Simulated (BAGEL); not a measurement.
# C2HO (SMILES [CH]=C=O) at RASCI/STO-3G (density fitting with svp-jkfit, max holes 2, max particles 2, ras first 8, ras sizes (2, 4, 3))

What is the energy difference between two shapes of C2HO at RASCI/STO-3G (density fitting with svp-jkfit, max holes 2, max particles 2, ras first 8, ras sizes (2, 4, 3))? 

Program for the calculation: BAGEL 1.2.2.

4 further runs of the same task are left out: 1 that didn't finish, 3 set aside as unsound or not needed.

## (1) The structure to begin with

The species is C2HO (4 atoms), meant as a doublet with charge 0. As SMILES, `[CH]=C=O`. Geometry: relaxed at GFN2-xTB.

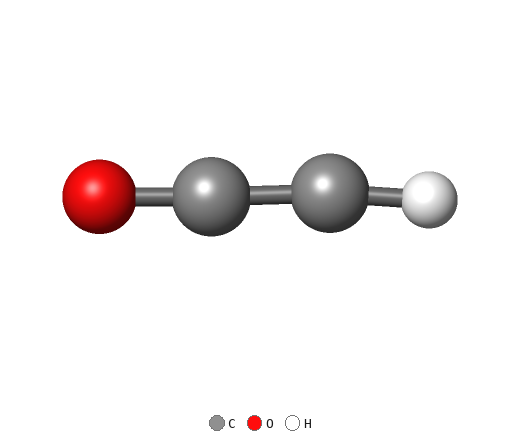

The structure, seen from a chosen angle (carbon grey, oxygen red, hydrogen white).

## (2) The energy at RASCI/STO-3G (density fitting with svp-jkfit, max holes 2, max particles 2, ras first 8, ras sizes (2, 4, 3))

File rasci.json:

```json
{ "bagel" : [

{
  "title" : "molecule",
  "basis" : "sto-3g",
  "df_basis" : "svp-jkfit",
  "geometry" : [
    { "atom" : "C", "xyz" : [    -0.32457936,     1.08215167,    -0.52309509 ] },
    { "atom" : "C", "xyz" : [     0.24870686,    -0.96052889,     0.51279608 ] },
    { "atom" : "O", "xyz" : [     0.74842603,    -2.87053178,     1.53967326 ] },
    { "atom" : "H", "xyz" : [    -0.67253463,     2.74892790,    -1.52937425 ] }
  ]
},

{ "title" : "hf", "charge" : 1 },

{ "title" : "ras", "nstate" : 3, "active" : [[8, 9], [10, 11, 12, 13], [14, 15, 16]], "max_holes" : 2, "max_particles" : 2, "nspin" : 1, "thresh" : 1.0e-7 }

]}
```

The run is started by

```bash
BAGEL_NUM_THREADS=1 BAGEL rasci.json > rasci.out
```

Log:

```text
* using 1 threads per process

  ===============================================================
  ===============================================================

  *** Geometry ***

  { "atom" : "C", "xyz" : [     -0.324579,      1.082152,     -0.523095 ] },
  { "atom" : "C", "xyz" : [      0.248707,     -0.960529,      0.512796 ] },
  { "atom" : "O", "xyz" : [      0.748426,     -2.870532,      1.539673 ] },
  { "atom" : "H", "xyz" : [     -0.672535,      2.748928,     -1.529374 ] },

  Number of auxiliary basis functions:      245

  Since a DF basis is specified, we compute 2- and 3-index integrals:
    o Being stored without compression. Storage requirement is 0.001 GB

  Number of basis functions:       16
  Number of electrons      :       21

    * METHOD: MOLECULE                             0.05

  *** RHF ***

  === Nuclear Repulsion ===
    52.9221276496

[... 8 lines left out ...]
    * SCF iteration converged.
[... 1 line left out ...]
    * Permanent dipole moment:
[... 362 lines left out ...]
     * ci vector   2, <S^2> = 0.7500, E =     -148.97241458
       2a-22..-...    -0.7802123547
       22-2..a-...     0.3726724760
       22-aba.-...     0.1693992599
       2a-2..2-...     0.1593369982
       22-baa.-...     0.1537042210
       2a-b2a.-...     0.1508846656
       2a-2b.a-...     0.1176046881
       2b-2a.a-...     0.1154006587
       2a-a2b.-...     0.1147395726
       ba-22a.-...     0.1049185767
       2a-.22.-...     0.1027225952
       b2-2aa.-...    -0.0934021632
       2a-baab-...     0.0919343205
       a2-2ab.-...     0.0880266051
       22-2a..-...     0.0780985259
       22-..2a-...    -0.0779299002
       aa-22b.-...    -0.0641428008
       2b-baaa-...    -0.0616455124
       22-a.ba-...     0.0602237724
       2.-22.a-...    -0.0590713836
       2a-abab-...     0.0545900793
       2a-aabb-...    -0.0540187090
       2a-b.a2-...     0.0526038720
       22-.a2.-...     0.0516438989

    * METHOD: RAS                                  0.98

  ===============================================================
```

It took 3 s on 1 thread of AMD EPYC 7R13 (Zen 3), shared host; peak memory 0.14 GiB.

The roots found:

```tsv
excited state	energy (eV)
1	0.008
2	5.515
```

## (3) The distorted shape, same level

File input.json:

```json
{ "bagel" : [

{
  "title" : "molecule",
  "basis" : "sto-3g",
  "df_basis" : "svp-jkfit",
  "angstrom" : false,
  "geometry" : [
    { "atom" : "C", "xyz" : [    -0.50586835,     1.16339288,    -0.50915647 ] },
    { "atom" : "C", "xyz" : [     0.29542466,    -0.65447830,     0.41659579 ] },
    { "atom" : "O", "xyz" : [     0.97583756,    -2.80179299,     1.06312968 ] },
    { "atom" : "H", "xyz" : [    -0.46425469,     2.66135043,    -1.54174062 ] }
  ]
},

{ "title" : "hf", "charge" : 1 },

{ "title" : "ras", "nstate" : 3, "active" : [[8, 9], [10, 11, 12, 13], [14, 15, 16]], "max_holes" : 2, "max_particles" : 2, "nspin" : 1, "thresh" : 1.0e-7 }

]}
```

The run is started by

```bash
BAGEL_NUM_THREADS=1 BAGEL input.json > input.out
```

Log:

```text
* using 1 threads per process

  ===============================================================
  ===============================================================

  *** Geometry ***

  { "atom" : "C", "xyz" : [     -0.505868,      1.163393,     -0.509156 ] },
  { "atom" : "C", "xyz" : [      0.295425,     -0.654478,      0.416596 ] },
  { "atom" : "O", "xyz" : [      0.975838,     -2.801793,      1.063130 ] },
  { "atom" : "H", "xyz" : [     -0.464255,      2.661350,     -1.541741 ] },

  Number of auxiliary basis functions:      245

  Since a DF basis is specified, we compute 2- and 3-index integrals:
    o Being stored without compression. Storage requirement is 0.001 GB

  Number of basis functions:       16
  Number of electrons      :       21

    * METHOD: MOLECULE                             0.04

  *** RHF ***

  === Nuclear Repulsion ===
    53.6489769943

[... 8 lines left out ...]
    * SCF iteration converged.
[... 1 line left out ...]
    * Permanent dipole moment:
[... 311 lines left out ...]
     * ci vector   2, <S^2> = 0.7500, E =     -148.96437463
       2a-22..-...     0.6928899585
       a2-22..-...    -0.3434899423
       22-2..a-...     0.3165570700
       22-baa.-...    -0.1772749722
       22-.2a.-...    -0.1725302104
       22-aba.-...    -0.1417815583
       ba-22a.-...    -0.1386202499
       22-a2..-...    -0.1321616934
       2a-2..2-...    -0.1242849792
       22-2a..-...    -0.1160334445
       b2-2aa.-...     0.1039670341
       aa-22b.-...     0.0989393310
       b2-a2a.-...     0.0986055268
       2a-.22.-...    -0.0984456353
       a2-2ab.-...    -0.0935144157
       2.-22.a-...    -0.0877407692
       22-ab.a-...     0.0871271912
       .2-22a.-...     0.0796368558
       22-2.a.-...    -0.0741188884
       2a-baab-...     0.0736120412
       22-..2a-...    -0.0653333334
       22-ba.a-...     0.0589253828
       2b-2a.a-...     0.0531614548
       2a-abba-...     0.0504732140
       a2-a2b.-...    -0.0503321988

    * METHOD: RAS                                  0.77

  ===============================================================
```

It took 2.7 s on 1 thread of AMD EPYC 7R13 (Zen 3), shared host; peak memory 0.14 GiB.

The roots found:

```tsv
excited state	energy (eV)
1	0.124
2	5.331
```

## (4) Outcome

At RASCI/STO-3G (density fitting with svp-jkfit, max holes 2, max particles 2, ras first 8, ras sizes (2, 4, 3)):

| quantity | value |
| --- | --- |
| first shape: energy of the lowest of 3 roots | -149.17509 Eh |
| first shape: lowest excitation energy | 0.01 eV |
| distorted shape: energy of the lowest of 3 roots | -149.16029 Eh |
| distorted shape: lowest excitation energy | 0.12 eV |
| energy change with the atoms displaced | 0.403 eV |

With the atoms displaced the energy rises by 0.40 eV (9.3 kcal/mol). The first shape isn't relaxed at this level, so the change isn't measured from a minimum. The minimal basis adds a large error of its own. Excitation energies in a minimal basis are rough.
